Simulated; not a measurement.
# CH₄O₂Zn···HF: what the fields show

```xyz
10

Zn   -0.9812   -0.4447    0.7864
O     0.7970   -0.1567    0.3696
C     1.3835   -0.6643   -0.8015
O    -2.6286   -0.8365    1.3122
H     0.3505    2.0524    0.2430
F    -0.4245    2.5386    0.2467
H     2.4471   -0.3602   -0.8334
H     0.9124   -0.2823   -1.7322
H     1.3668   -1.7713   -0.8562
H    -3.2229   -0.0748    1.2654
```

Not at a stationary point (largest force 1.3 eV/Å).

Level of theory: RKS B3LYP-D4/def2-SVP.

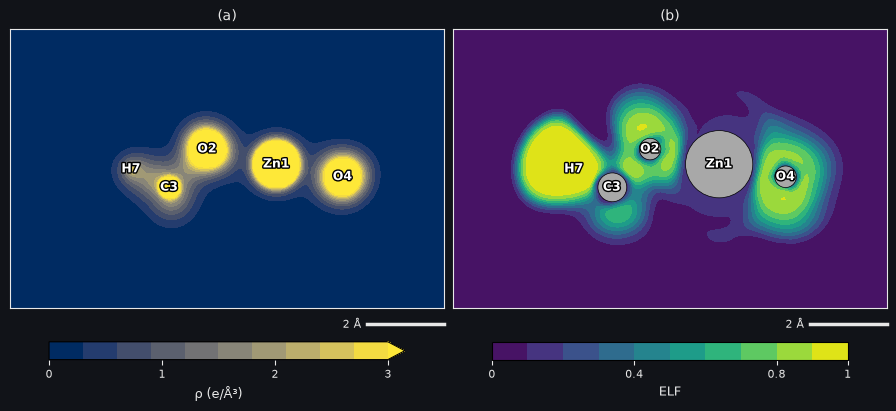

Figure 1. (a) electron density; (b) electron localisation function on the plane of atoms O2, C3 and H7. Grey discs cover the atomic cores in the ELF map.

What do the fields say about this system?

- The section cuts through Zn, O, C and H sites.
- C–O (1.40 Å): the density is about 2.1 e/Å³ at the midpoint, with its minimum of 1.8 e/Å³ about 0.5 Å from C; the ELF peaks at about 0.90 between the atoms (a polar covalent bond).
- Zn–O (1.77 Å): ρ is about 0.88 e/Å³ halfway; the ELF peaks at about 0.80 in the valence shell of O, 0.6 Å from its nucleus, and is about 0.20 at the midpoint.
- Zn–O (1.85 Å): ρ is about 0.73 e/Å³ halfway; the ELF peaks at about 0.85 in the valence shell of O, 0.6 Å from its nucleus, and is about 0.20 at the midpoint.
- C–H (1.11 Å): ρ at the midpoint is about 1.9 e/Å³; the ELF climbs to about 1 towards the hydrogen, as it does in any bond to H; a covalent bond by its length.
- The ELF also peaks beside O4 and O2, away from the bonds: lone-pair regions.

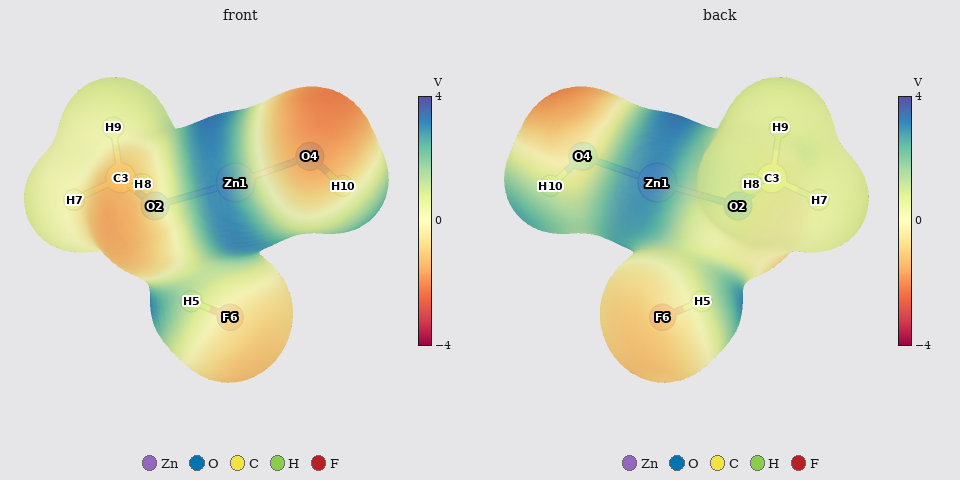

Figure 2. The molecular electrostatic potential painted on the density surface at 0.004 e/bohr³, seen from the front and from behind; red is negative and blue positive.

Where is the surface potential most negative and most positive?

The most negative region (about −2.1 V) lies over O4, the most positive (about +3.3 V) over Zn1. O4 is a likely acceptor of a hydrogen bond.

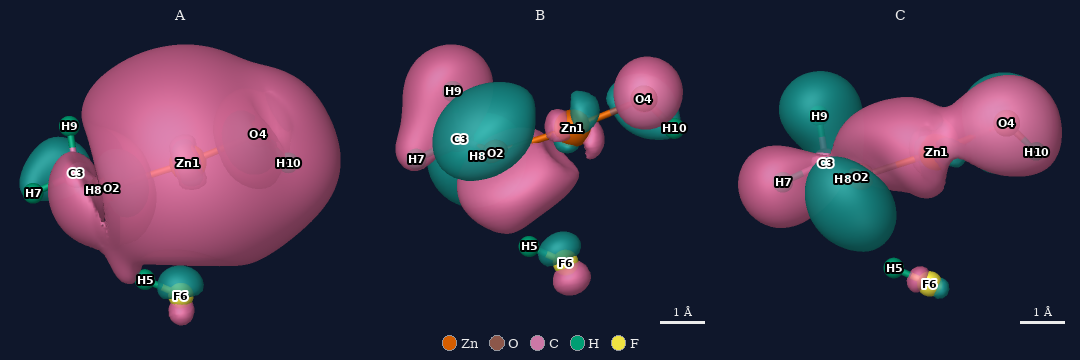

Figure 3. Three frontier orbitals at ±0.05 Å⁻³ᐟ² (teal and pink are the two phases), in no order.

Which picture is the HOMO−1, the HOMO and the LUMO?

C is the HOMO−1 (−7.59 eV). It lies mainly on O2 (about 40 %), O4 (about 30 %), Zn1 (about 10 %) and C3 (about 10 %); largely a combination of lone pairs on O2 and O4. B is the HOMO (−7.19 eV). By Hirshfeld shares it lies mainly on O2 (about 60 %), C3 (about 10 %) and H8 (about 10 %). A is the LUMO (−1.32 eV). Its weight (Hirshfeld) is mainly on Zn1 (about 60 %), O4 (about 15 %) and O2 (about 10 %).

What is the HOMO–LUMO gap?

5.87 eV between the orbital energies.

Cost: the B3LYP-D4/def2-SVP relaxation behind this (10 atoms in its input) took 40 s on 2 threads of Arm Neoverse V1, with a peak memory of 0.27 GiB. Command: `dft run input.yaml --threads 2 --pin off --max-ram 3072MiB --backend cpu --events-out ev --progress --plain --runs-dir out`. The host was shared, and the program was a development build.
